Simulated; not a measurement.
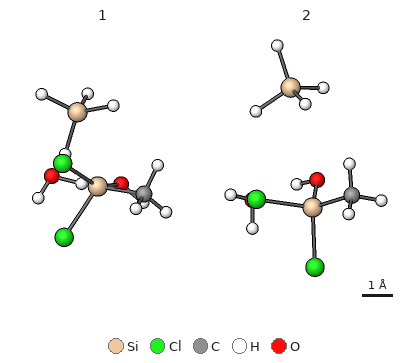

Two geometries of CH$_{10}$Cl$_{2}$O$_{2}$Si$_{2}$ (started from a transition state, displaced along its imaginary mode), drawn at one scale. One is the start of a relaxation, the other its converged end. The picture is a ball-and-stick view, seen from a free direction.

Computed with an electronic-structure code, RKS PBE0-D4/def2-TZVP. Set-up: force threshold 0.005 eV/Å; at most 200 steps.

Q: Which of the two is the end point?

A: Structure 2 is the relaxed one. The atom that moves furthest after the best rigid fit is an H atom (2.00 Å). By element the largest moves are H 2.00 Å, Cl 1.86 Å, Si 0.88 Å, O 0.81 Å, C 0.30 Å. Near-neighbour distances that change, for instance: H–Si 2.013 → 3.940 Å, Si–Si 2.652 → 4.144 Å, Cl–Si 2.944 → 4.230 Å, O–Si 1.743 → 1.615 Å. Among the angles between lasting bonds that change: Cl–Si–O 155.6° → 109.8°, Cl–Si–C 93.9° → 110.4°, H–Si–H 94.2° → 110.3°. Among other motions, groups turn about O–Si by about 145°. Over 64 accepted moves (66 points after the start) the energy falls by 259.8 kJ/mol. Largest force component: 3.2 eV/Å at the start, 0.0034 eV/Å at the end. The line search rejected the trial steps at points 12, 17 of the run, counted from 0.

Run time: the PBE0-D4/def2-TZVP run behind this (17 atoms in its input) took 3.2 min of wall time on one NVIDIA H100 GPU, with 4 threads of AMD EPYC 7R13. Command: `dft run in.yaml --threads 4 --pin off --events-out ev --progress --plain --max-ram 66560MiB --backend cuda --devices 0, --max-vram 37GiB`. The host and GPU were shared, so the time is rough. The program was a development build.
